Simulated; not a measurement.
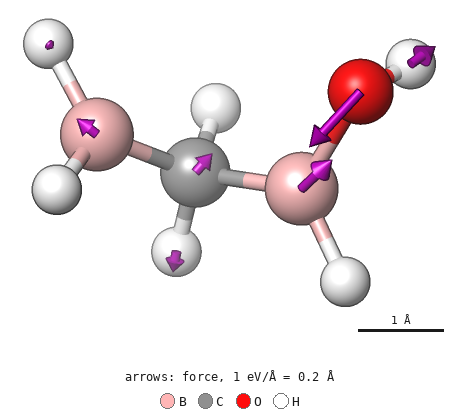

Starting geometry of CH6B2O (coarse preliminary run) with the computed forces as purple arrows. The picture is a ball-and-stick view, seen at a tilt.

The start comes from a force field.

Level of theory: RKS PBE-D4/def2-SVP.

Input
```yaml
crystal:
  periodic: [false, false, false]
  atoms:
    - {symbol: B, position_ang: [-1.337200, 0.653300, -0.051700]}
    - {symbol: C, position_ang: [-0.456900, -0.585100, -0.178900]}
    - {symbol: B, position_ang: [0.924800, -0.294000, 0.481800]}
    - {symbol: O, position_ang: [1.917700, 0.739400, -0.056600]}
    - {symbol: H, position_ang: [-1.788900, 1.217800, -1.057900]}
    - {symbol: H, position_ang: [-1.698400, 1.130000, 0.996400]}
    - {symbol: H, position_ang: [-0.277200, -0.839500, -1.242700]}
    - {symbol: H, position_ang: [-0.904100, -1.417000, 0.331100]}
    - {symbol: H, position_ang: [1.303700, -0.907100, 1.478100]}
    - {symbol: H, position_ang: [2.399500, 0.251000, -0.696600]}
basis:
  gaussian: {orbitals: def2-SVP}
hamiltonian: {xc: pbe, dispersion: d4}
relax: {f_tol: 0.03, max_steps: 200}
```

Launched with:
```bash
dft run in.yaml --threads 2 --pin off --events-out ev --progress --plain --max-ram 4352MiB
```

Question: What follows when this structure is relaxed?

Answer: It isn't relaxed: the largest force vector, on O4, is 4.55 eV/Å. The final displacements have little in common with the starting forces (cosine between the two patterns 0.08). After 11 accepted moves (12 points after the start) the energy has fallen by 26.7 kcal/mol. The largest force component goes from 3.6 to 0.018 eV/Å. The line search rejected the trial step at point 7 of the run, counted from 0. H9 moves most after the best rigid fit: 0.70 Å. Largest moves by element: H 0.70 Å, O 0.55 Å, C 0.12 Å, B 0.09 Å. Near-neighbour distances that change, for instance: B3–O4 1.531 → 1.361 Å, C2–H8 1.073 → 1.113 Å, O4–H10 0.938 → 0.976 Å, C2–B3 1.559 → 1.592 Å. Among the angles between lasting bonds that change: B3–O4–H10 102.8° → 112.8°, B3–C2–H8 108.2° → 103.7°, B1–C2–B3 108.9° → 104.7°. Among other motions, groups turn about B3–O4 by about 85°, C2–B3 by about 35°.

The run behind this (10 atoms in its input) took 16 s of wall time on 2 threads of Arm Neoverse V2. The host was shared, and the program was a development build.
